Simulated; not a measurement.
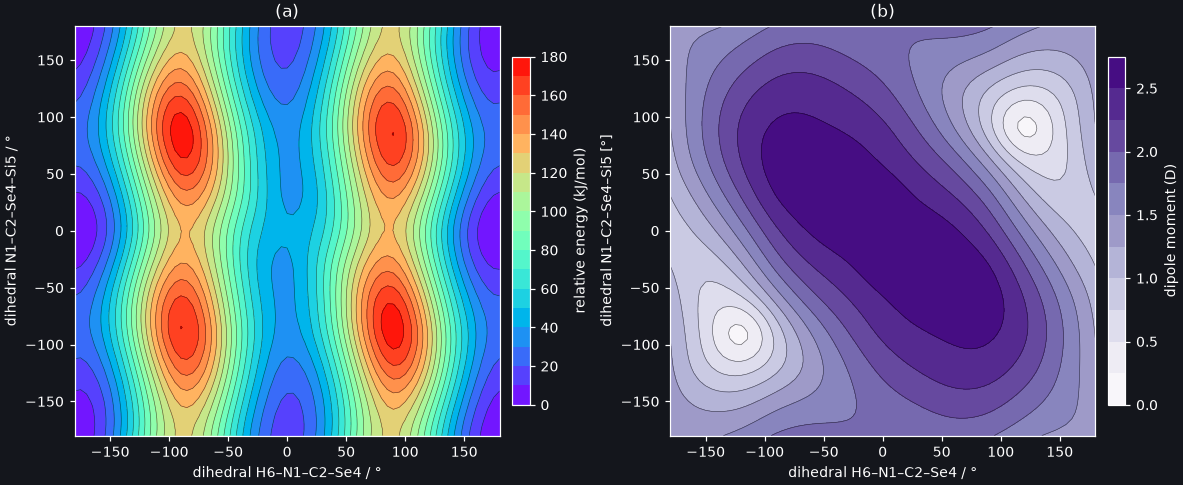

CH₄ClNSeSi, SMILES N=C(Cl)[Se][SiH3]. First axis: dihedral H6–N1–C2–Se4. Second axis: dihedral N1–C2–Se4–Si5. Nothing is relaxed (all other coordinates rigid). The scan uses a 12 × 12 grid. Points are written as (first, second). Energies: kJ/mol, counted from the lowest grid point. The dihedral twists a double bond; near 90° a spin-restricted reference is unreliable. These are results of an electronic-structure code, RKS B3LYP-D4/def2-SVP, not measurements.

Panel (a) is the energy and panel (b) the computed dipole moment on the same grid.

Drawn: filled contours. Between grid points the surface is interpolated.

How does the dipole moment vary over the map, and what is it at the lowest grid point?

Answer. Leaving out the highest fifth of the energies, it runs from 0.20 D at (120°, 90°) to 2.73 D at (0°, 0°). At the lowest grid point, (−180°, 0°), it is 0.91 D.

```csv
"dihedral N1–C2–Se4–Si5 ↓, dihedral H6–N1–C2–Se4 →",−180,−150,−120,−90,−60,−30,0,30,60,90,120,150
150,1.37,1.63,1.89,2.10,2.14,2.03,1.88,1.71,1.56,1.38,1.16,1.16
120,1.29,1.75,2.14,2.37,2.39,2.28,2.08,1.76,1.37,0.93,0.61,0.82
90,1.24,1.81,2.29,2.54,2.55,2.47,2.30,1.98,1.52,0.85,0.20,0.63
60,1.15,1.70,2.24,2.61,2.66,2.62,2.48,2.24,1.91,1.34,0.70,0.68
30,1.00,1.45,2.01,2.50,2.68,2.72,2.67,2.48,2.26,1.84,1.21,0.85
0,0.91,1.13,1.64,2.21,2.53,2.67,2.73,2.67,2.53,2.21,1.64,1.13
−30,1.00,0.85,1.21,1.84,2.26,2.48,2.67,2.72,2.68,2.50,2.01,1.45
−60,1.15,0.68,0.70,1.34,1.91,2.24,2.48,2.62,2.66,2.61,2.24,1.71
−90,1.24,0.63,0.20,0.85,1.52,1.98,2.30,2.47,2.55,2.54,2.29,1.81
−120,1.29,0.82,0.61,0.93,1.37,1.76,2.08,2.28,2.39,2.37,2.14,1.75
−150,1.37,1.16,1.16,1.38,1.56,1.71,1.88,2.03,2.14,2.10,1.89,1.63
−180,1.43,1.45,1.58,1.78,1.85,1.82,1.81,1.82,1.85,1.78,1.58,1.45
```

Run time: the run behind this (9 atoms in its input) needed 33 min (wall time) on one thread of Arm Neoverse N1. The command was `dft run input.yaml --threads 1 --pin off --max-ram 2560MiB --backend cpu --events-out ev --progress --plain --runs-dir out`. The host was shared with other jobs. The program was a development build.
